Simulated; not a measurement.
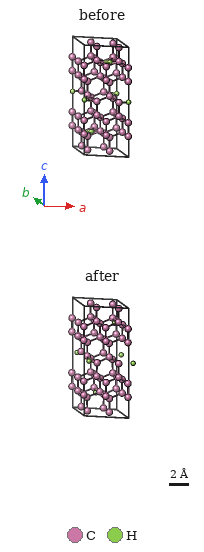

The structure of a defect cell of composition HC$_{16}$ (cell charge +1) before (top) and after (bottom) a relaxation, at one scale.

Style: ball-and-stick. Shown: the larger cell on standard axes (3 times the calculation's cell) (origin shifted), slightly off an axis.

It is an interstitial H in diamond C. The run was meant to prepare an end point of a later path (interstitial hop) calculation, from a guessed geometry; whether the relaxed structure still is that end point isn't judged here.

Theory: DFT r2SCAN-D3(BJ), scalar-relativistic, plane waves, PAW. Settings: plane-wave cutoff 500 eV; k-point mesh 3 × 3 × 3; occupations gaussian; smearing width 0.02 eV; no spin polarisation; atoms relaxed in a fixed cell; force threshold 0.03 eV/Å; at most 60 steps.

Describe what moved and what it gained.

After 9 geometry steps the energy has fallen by 0.608 eV per cell of the calculation. The largest force component goes from 2 to 0.028 eV/Å. The atom that moves furthest is the H atom (0.52 Å along +a). By element the largest moves are H 0.52 Å, C 0.15 Å. The lattice vectors keep their values. Some distances before and after: C–H 1.514 → 2.004 Å, C–C 1.546 → 1.852 Å, C–H 1.454 → 1.155 Å, C–H 1.467 → 1.648 Å. Among the angles between lasting bonds that change: C–C–C 109.5° → 101.5°, C–C–C 109.5° → 102.6°, C–C–C 109.5° → 115.7°. Cost: 49 s on 2 threads of Intel(R) Xeon(R) Platinum 8488C (Sapphire Rapids), on a shared host, peak memory 0.65 GiB.

Limits of the set-up: the periodic images lie only 5.0 Å apart, so the values are limited by the cell's size; the cell is charged, on a uniform background, and energies carry no finite-size correction.
